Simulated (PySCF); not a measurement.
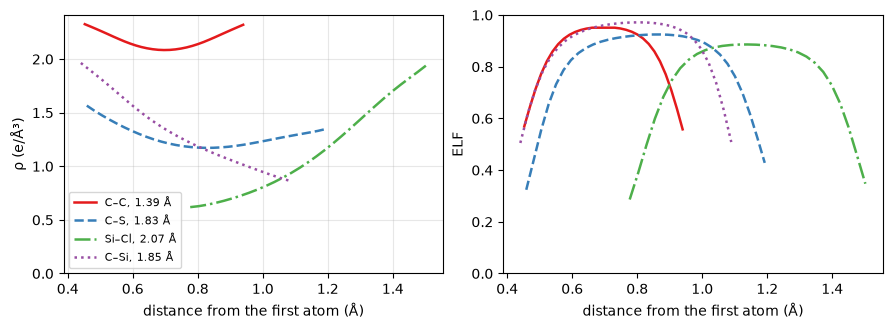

The picture shows: C$_{10}$H$_{14}$Cl$_{2}$SSi (PhSiCl2SBu). Total electron density and ELF along straight lines between neighbouring atoms. The curves leave out the atomic cores.

Geometry: PBE0-D3(BJ)/def2-SVP.

Computed with CAM-B3LYP/def2-SVPD, SCF density, gas phase (PySCF).

```tsv
atom	x (Å)	y (Å)	z (Å)
C	5.0938	1.0204	0.0350
C	4.1843	-0.1977	0.0622
C	2.7793	0.1218	0.5579
C	1.8795	-1.1006	0.5669
S	0.2125	-0.7975	1.2694
Si	-0.8463	0.0257	-0.3646
Cl	-0.4827	-1.1115	-2.0571
Cl	-0.2515	1.9476	-0.8607
C	-2.6478	0.0228	0.0734
C	-3.2434	-1.1808	0.4845
C	-4.5932	-1.2191	0.8224
C	-5.3625	-0.0573	0.7537
C	-4.7812	1.1429	0.3479
C	-3.4301	1.1836	0.0096
H	5.1971	1.4635	1.0385
H	6.1029	0.7645	-0.3216
H	4.6929	1.8021	-0.6297
H	4.6290	-0.9793	0.7036
H	4.1223	-0.6379	-0.9487
H	2.3301	0.9047	-0.0753
H	2.8263	0.5448	1.5759
H	2.2979	-1.8937	1.2060
H	1.7584	-1.5271	-0.4409
H	-2.6453	-2.0945	0.5455
H	-5.0478	-2.1597	1.1422
H	-6.4221	-0.0883	1.0194
H	-5.3826	2.0534	0.2948
H	-2.9766	2.1260	-0.3072
```

Q: What can be read from the curves?

A: C–C (1.39 Å): ρ at the midpoint is about 2.1 e/Å³; the ELF peaks at about 0.95 between the atoms, as expected for a covalent bond.
C–S (1.83 Å): ρ is about 1.2 e/Å³ halfway; the ELF peaks at about 0.90 between the atoms, as expected for a covalent bond.
Si–Cl (2.07 Å): ρ is about 0.85 e/Å³ halfway; the ELF peaks at about 0.90 between the atoms; a shared but strongly polarised pair.
C–Si (1.85 Å): ρ at the midpoint is about 1 e/Å³; the ELF peaks at about 1 between the atoms: a covalent bond.

Timing: the TDDFT CAM-B3LYP/def2-SVPD run behind this (28 atoms in its input) took 3.8 min of wall time on 2 threads of Intel Xeon Platinum 8488C, with a peak memory of 3.5 GiB. The host was shared, so the time is rough.
